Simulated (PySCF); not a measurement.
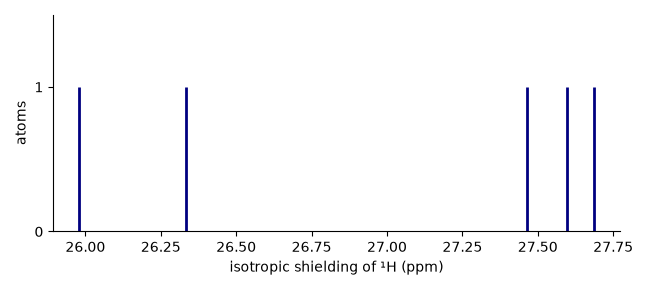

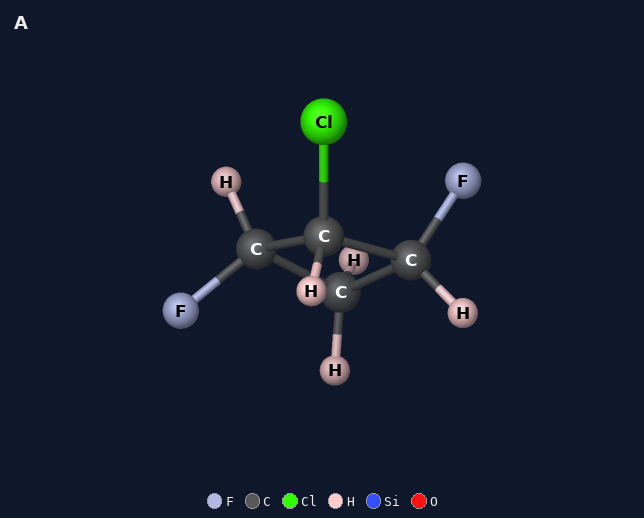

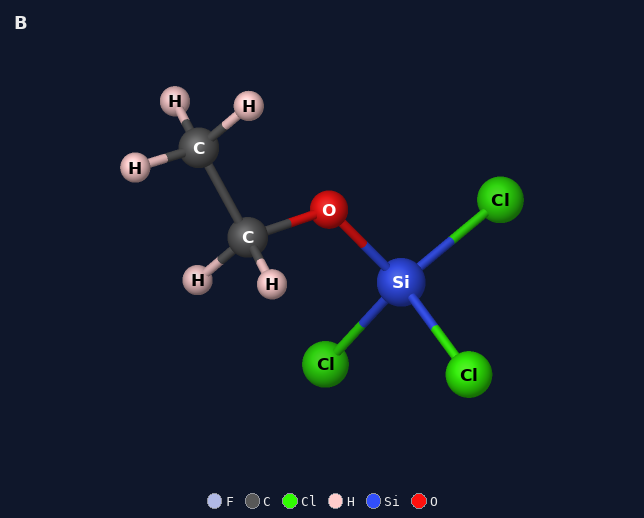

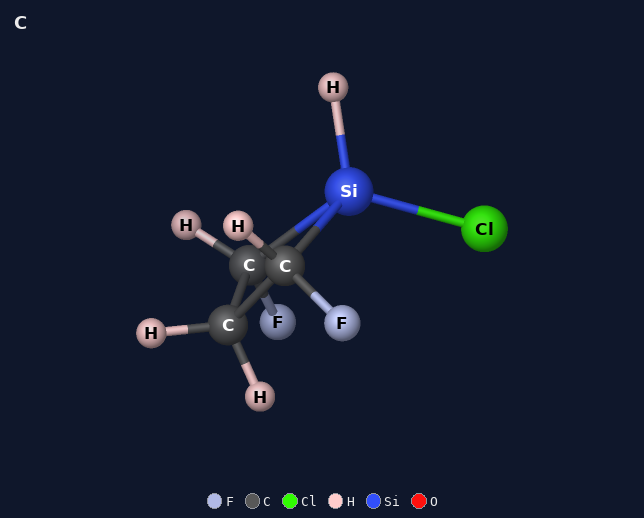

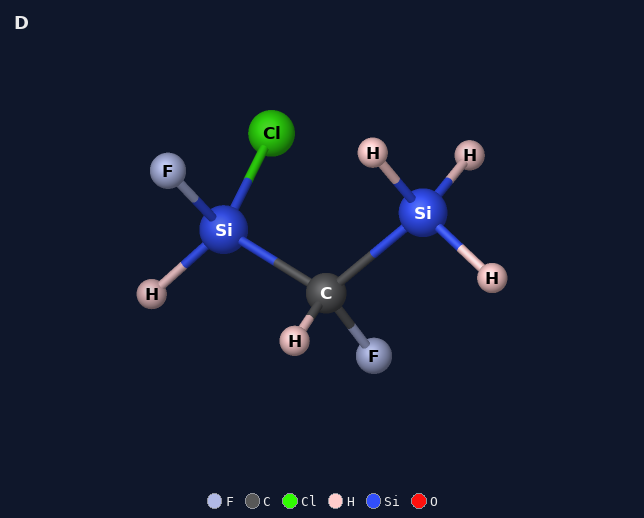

The sticks are computed shieldings of one of the molecules, for one fixed geometry (GFN2-xTB) with near-equal lines merged to their mean. Low shielding means a high chemical shift. Method: GIAO PBE0/pcSseg-1 NMR shielding, non-relativistic, gas phase (PySCF 2.14.0).

Question: Which molecule gives this pattern?

Answer: D, `F[C@@H]([SiH3])[Si@@H](F)Cl`. Its 5 H atoms give lines at 25.98, 26.33, 27.47, 27.60, 27.69 ppm.

The geometry is semi-empirical. Around Si such bond lengths and angles can be off by a tenth of an ångström or more and by several degrees, and values that hang on the shape move with them.

Cost: 4 timed runs behind this (PBE0/pcSseg-1 NMR shielding; inputs of 11 to 12 atoms) took 11 to 24 s of wall time each, on one thread of Arm Neoverse V2. The hosts were shared with other jobs, which can slow a run.
